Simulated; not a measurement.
**Run report: AlH$_{2}$O$_{2}$, geometry relaxation**

System: AlH$_{2}$O$_{2}$, multiplicity 2.
Method: B3LYP/def2-SVP, UKS.

Figures and captions count atoms from 1; the log counts them from 0 in places.

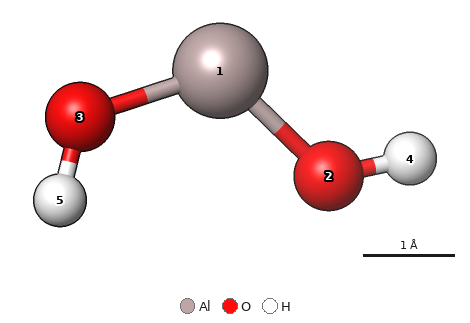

Fig. 1: The input geometry (ball-and-stick view, seen at an oblique angle; atoms are numbered from 1 in the order of the input). Sticks mark near contacts. Bond lengths as drawn: Al–O 1.69 Å and H–O 0.95 to 0.96 Å.

## The input
```yaml
crystal:
  periodic: [false, false, false]
  atoms:
    - {symbol: Al, position_ang: [0.021900, -0.314300, -0.015200]}
    - {symbol: O, position_ang: [1.569400, -0.806100, -0.500900]}
    - {symbol: O, position_ang: [-1.140100, -1.496100, 0.324200]}
    - {symbol: H, position_ang: [2.287000, -0.213800, -0.712700]}
    - {symbol: H, position_ang: [-0.952800, -2.429800, 0.251200]}
basis:
  gaussian: {orbitals: def2-SVP}
magnetization: {spin_polarized: true, initial_magnetization: 1}
hamiltonian: {xc: {name: B3LYP}}
relax: {}
```

Launch command:
```bash
dft run in.yaml --threads 1 --pin off --max-ram 3480MiB --events-out events.jsonl --progress --plain --runs-dir runs
```

## The program's output
```
The last accepted step is kept in runs//last_step.txt (removed where the run ends without a failure and the disk answers)
Functional definition: B3LYP
  name "B3LYP"
  parameter a0 = 0.2
  parameter ax = 0.72
  parameter ac = 0.81
  exchange = (1 - a0 - ax)*slater_x + ax*b88_x + a0*exact_x
  correlation = (1 - ac)*vwn_rpa_c + ac*lyp_c
554 factors; integrals over basis functions are off by at most 3.3e-4 eV
mean field evaluation 1: about -10709.5041 eV, gradient 5.5e1 eV
mean field evaluation 2: about -10670.6553 eV, gradient 1.1e2 eV
mean field evaluation 4: about -10720.0721 eV, gradient 7.9e0 eV
mean field evaluation 8: about -10720.2921 eV, gradient 3.1e-2 eV
mean field -10720.29215711 eV, -393.9634702989 hartree, gradient 3.4e-5 eV, S^2 0.751242; 0 other end points of the search recorded, 0 dependent functions left out
the calculation of the forces begins
reference -10720.29236100 eV, -393.9634777917 hartree; 16, 15 occupied and 40, 41 virtual orbitals, 554 factors
relax step   1: F+E_penalty+E_count = -10720.29215711 eV  Δ(F+E_penalty+E_count) = +0.000e0 eV  max|allowed force component| = 5.270e-1 eV/Å  Δτ_max = 0.0000 Å  (25 SCF iters, accepted)
these checks for a lower state are left out or cut short: starts, cluster_reference, orbital_swaps, neighbouring_geometries, increment
554 factors; integrals over basis functions are off by at most 3.3e-4 eV
mean field evaluation 16: about -10720.3044 eV, gradient 6.8e-1 eV
mean field -10720.30410446 eV, -393.9639093557 hartree, gradient 1.0e-5 eV, S^2 0.751281; 0 other end points of the search recorded, 0 dependent functions left out
the calculation of the forces begins
reference -10720.30430878 eV, -393.9639168645 hartree; 16, 15 occupied and 40, 41 virtual orbitals, 554 factors
relax step   2: F+E_penalty+E_count = -10720.30410446 eV  Δ(F+E_penalty+E_count) = -1.195e-2 eV  max|allowed force component| = 2.749e-1 eV/Å  Δτ_max = 0.0191 Å  (26 SCF iters, accepted)
these checks for a lower state are left out or cut short: starts, cluster_reference, orbital_swaps, neighbouring_geometries, increment
554 factors; integrals over basis functions are off by at most 3.3e-4 eV
mean field -10720.30760585 eV, -393.9640380297 hartree, gradient 1.0e-5 eV, S^2 0.751324; 0 other end points of the search recorded, 0 dependent functions left out
the calculation of the forces begins
reference -10720.30781040 eV, -393.9640455464 hartree; 16, 15 occupied and 40, 41 virtual orbitals, 554 factors
relax step   3: F+E_penalty+E_count = -10720.30760585 eV  Δ(F+E_penalty+E_count) = -3.501e-3 eV  max|allowed force component| = 3.973e-2 eV/Å  Δτ_max = 0.0185 Å  (26 SCF iters, accepted)
these checks for a lower state are left out or cut short: starts, cluster_reference, orbital_swaps, neighbouring_geometries, increment
554 factors; integrals over basis functions are off by at most 3.3e-4 eV
mean field -10720.30773966 eV, -393.9640429470 hartree, gradient 8.3e-5 eV, S^2 0.751326; 0 other end points of the search recorded, 0 dependent functions left out
the calculation of the forces begins
reference -10720.30794425 eV, -393.9640504654 hartree; 16, 15 occupied and 40, 41 virtual orbitals, 554 factors
relax step   4: F+E_penalty+E_count = -10720.30773966 eV  Δ(F+E_penalty+E_count) = -1.338e-4 eV  max|allowed force component| = 2.947e-2 eV/Å  Δτ_max = 0.0027 Å  (20 SCF iters, accepted)
these checks for a lower state are left out or cut short: starts, cluster_reference, orbital_swaps, neighbouring_geometries, increment
554 factors; integrals over basis functions are off by at most 3.3e-4 eV
mean field evaluation 32: about -10720.3082 eV, gradient 1.5e-2 eV
mean field -10720.30819647 eV, -393.9640597343 hartree, gradient 1.6e-5 eV, S^2 0.751330; 0 other end points of the search recorded, 0 dependent functions left out
the calculation of the forces begins
reference -10720.30840140 eV, -393.9640672653 hartree; 16, 15 occupied and 40, 41 virtual orbitals, 554 factors
relax step   5: F+E_penalty+E_count = -10720.30819647 eV  Δ(F+E_penalty+E_count) = -4.568e-4 eV  max|allowed force component| = 2.705e-2 eV/Å  Δτ_max = 0.0218 Å  (25 SCF iters, accepted)
these checks for a lower state are left out or cut short: starts, cluster_reference, orbital_swaps, neighbouring_geometries, increment
554 factors; integrals over basis functions are off by at most 3.3e-4 eV
mean field -10720.30825436 eV, -393.9640618618 hartree, gradient 1.5e-5 eV, S^2 0.751332; 0 other end points of the search recorded, 0 dependent functions left out
the calculation of the forces begins
reference -10720.30845924 eV, -393.9640693909 hartree; 16, 15 occupied and 40, 41 virtual orbitals, 554 factors
relax step   6: F+E_penalty+E_count = -10720.30825436 eV  Δ(F+E_penalty+E_count) = -5.789e-5 eV  max|allowed force component| = 1.085e-2 eV/Å  Δτ_max = 0.0035 Å  (23 SCF iters, accepted)
these checks for a lower state are left out or cut short: starts, cluster_reference, orbital_swaps, neighbouring_geometries, increment
554 factors; integrals over basis functions are off by at most 3.3e-4 eV
mean field -10720.30826270 eV, -393.9640621683 hartree, gradient 2.2e-5 eV, S^2 0.751331; 0 other end points of the search recorded, 0 dependent functions left out
the calculation of the forces begins
reference -10720.30846759 eV, -393.9640696980 hartree; 16, 15 occupied and 40, 41 virtual orbitals, 554 factors
relax step   7: F+E_penalty+E_count = -10720.30826270 eV  Δ(F+E_penalty+E_count) = -8.340e-6 eV  max|allowed force component| = 1.157e-3 eV/Å  Δτ_max = 0.0010 Å  (19 SCF iters, accepted)
```

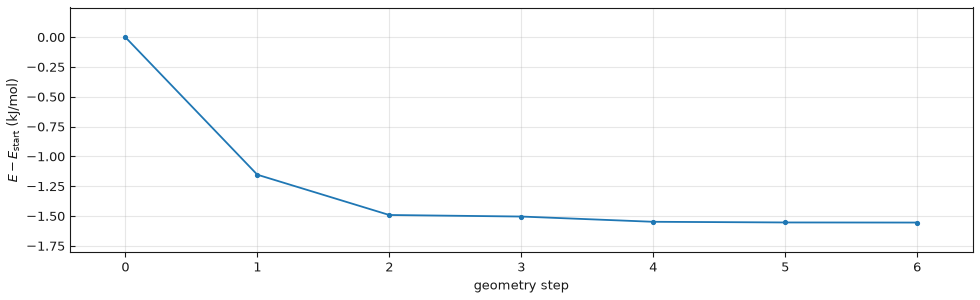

Fig. 2: Progress of the relaxation, step by step (the first geometry is step 0 here and step 1 in the log).

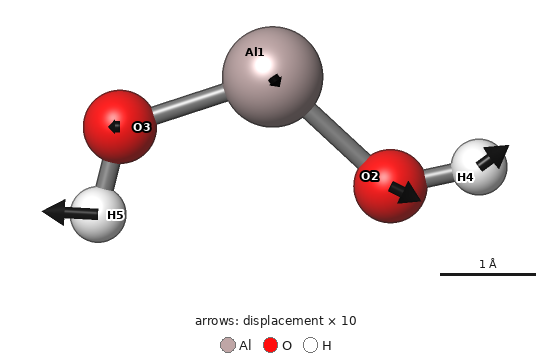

Fig. 3: The starting structure with the displacements as black arrows, magnified 10 times (ball-and-stick view, seen on its broad side). The two geometries are laid on each other by the best rigid fit. The energy falls by 1.55 kJ/mol in 6 geometry steps. Largest force component: 0.53 eV/Å at the start, 0.0012 eV/Å at the end. H5 moves most after the best rigid fit: 0.060 Å. Largest moves by element: H 0.060 Å, O 0.036 Å, Al 0.013 Å. Distances before and after: Al1–O2 1.695 → 1.717 Å, Al1–O3 1.692 → 1.708 Å, O3–H5 0.955 → 0.964 Å, O2–H4 0.954 → 0.963 Å. Among the angles that change: Al1–O3–H5 122.2° → 124.4°. (Atoms are counted from 1 in the order of the input.)

```
554 factors; integrals over basis functions are off by at most 3.3e-4 eV
mean field -10720.30826270 eV, -393.9640621683 hartree, gradient 2.2e-5 eV, S^2 0.751331; 1 other end points of the search recorded, 0 dependent functions left out
the calculation of the forces begins
reference -10720.30846759 eV, -393.9640696980 hartree; 16, 15 occupied and 40, 41 virtual orbitals, 554 factors
Total energy: -10720.30846759 eV, -393.9640696980 hartree
Atom 0 at     0.032873    -0.320636    -0.018691 Å, force     0.001157     0.000119    -0.000361 eV/Å
Atom 1 at     1.604088    -0.806185    -0.511564 Å, force    -0.000607    -0.000303     0.000170 eV/Å
Atom 2 at    -1.150959    -1.501727     0.327466 Å, force    -0.000840     0.000032     0.000266 eV/Å
Atom 3 at     2.304860    -0.178526    -0.717672 Å, force    -0.000075     0.000353     0.000041 eV/Å
Atom 4 at    -1.005462    -2.453027     0.267061 Å, force     0.000365    -0.000201    -0.000116 eV/Å
Dipole moment:     0.236058     0.102819    -0.071197 e Å
```

## Trajectory as extended XYZ (Å, eV, eV/Å), 7 frames, from step=1 to step=7
```
5
Properties=species:S:1:pos:R:3:forces:R:3 step=1 energy=-10720.29216
Al    0.0219   -0.3143   -0.0152   -0.1670   0.5072   0.0598
O     1.5694   -0.8061   -0.5009    0.1908  -0.3888  -0.0652
O    -1.1401   -1.4961    0.3242   -0.4032   0.1468   0.1268
H     2.2870   -0.2138   -0.7127    0.3403   0.2618  -0.1008
H    -0.9528   -2.4298    0.2512    0.0390  -0.5270  -0.0206
5
Properties=species:S:1:pos:R:3:forces:R:3 step=2 energy=-10720.30410
Al    0.0220   -0.3134   -0.0152   -0.0949   0.2749   0.0338
O     1.5792   -0.8027   -0.5038    0.2168  -0.1425  -0.0692
O    -1.1485   -1.4980    0.3268   -0.1704  -0.0823   0.0513
H     2.3005   -0.2051   -0.7167    0.0659   0.0660  -0.0193
H    -0.9677   -2.4409    0.2556   -0.0174  -0.1162   0.0035
5
Properties=species:S:1:pos:R:3:forces:R:3 step=3 energy=-10720.30761
Al    0.0228   -0.3134   -0.0155   -0.0123   0.0202   0.0041
O     1.5916   -0.7994   -0.5076    0.0191  -0.0397  -0.0066
O    -1.1564   -1.5022    0.3291    0.0244  -0.0063  -0.0076
H     2.3110   -0.1962   -0.7198   -0.0141   0.0236   0.0047
H    -0.9837   -2.4490    0.2604   -0.0172   0.0023   0.0053
5
Properties=species:S:1:pos:R:3:forces:R:3 step=4 energy=-10720.30774
Al    0.0238   -0.3140   -0.0158   -0.0066   0.0083   0.0022
O     1.5933   -0.8001   -0.5081    0.0111  -0.0295  -0.0039
O    -1.1561   -1.5022    0.3291    0.0285  -0.0034  -0.0089
H     2.3106   -0.1941   -0.7197   -0.0175   0.0178   0.0057
H    -0.9862   -2.4496    0.2612   -0.0155   0.0067   0.0049
5
Properties=species:S:1:pos:R:3:forces:R:3 step=5 energy=-10720.30820
Al    0.0329   -0.3230   -0.0187   -0.0042   0.0271   0.0018
O     1.6048   -0.8036   -0.5118    0.0064  -0.0177  -0.0023
O    -1.1529   -1.5019    0.3281    0.0081  -0.0121  -0.0027
H     2.3074   -0.1783   -0.7184   -0.0065   0.0032   0.0021
H    -1.0067   -2.4532    0.2675   -0.0037  -0.0005   0.0011
5
Properties=species:S:1:pos:R:3:forces:R:3 step=6 energy=-10720.30825
Al    0.0328   -0.3196   -0.0186   -0.0005  -0.0109   0.0000
O     1.6037   -0.8069   -0.5114   -0.0003   0.0053   0.0001
O    -1.1502   -1.5017    0.3272   -0.0029   0.0056   0.0010
H     2.3041   -0.1788   -0.7175    0.0016  -0.0007  -0.0005
H    -1.0050   -2.4530    0.2669    0.0021   0.0007  -0.0006
5
Properties=species:S:1:pos:R:3:forces:R:3 step=7 energy=-10720.30826
Al    0.0329   -0.3206   -0.0187    0.0012   0.0001  -0.0004
O     1.6041   -0.8062   -0.5116   -0.0006  -0.0003   0.0002
O    -1.1510   -1.5017    0.3275   -0.0008   0.0000   0.0003
H     2.3049   -0.1785   -0.7177   -0.0001   0.0004   0.0000
H    -1.0055   -2.4530    0.2671    0.0004  -0.0002  -0.0001
```

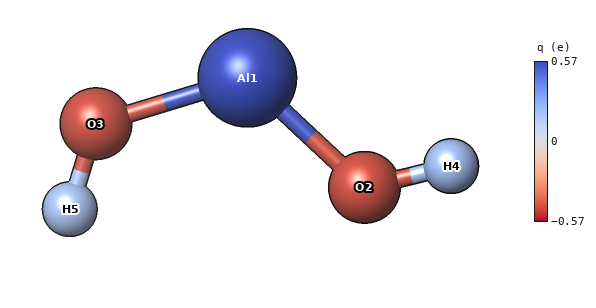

Fig. 4: Mulliken charges, as the colour of each atom (ball-and-stick view, seen on its broad side; atoms are numbered from 1 in the order of the input). By element: Al +0.55, O −0.46 to −0.45 and H +0.18 to +0.19 e.

## Summary

| quantity | value |
| --- | --- |
| outcome | converged |
| total energy | −393.964070 hartree |
| basis functions | 56 |
| largest force | 0.001 eV/Å |
| ⟨S²⟩ | 0.751 |
| SCF solution under orbital rotations | stable |
| dipole moment | 1.28 D |
| hardware | 1 thread of Arm Neoverse V1, 24 GiB of memory available, shared host |
| wall time | 14 s |
| peak memory | 0.13 GiB |
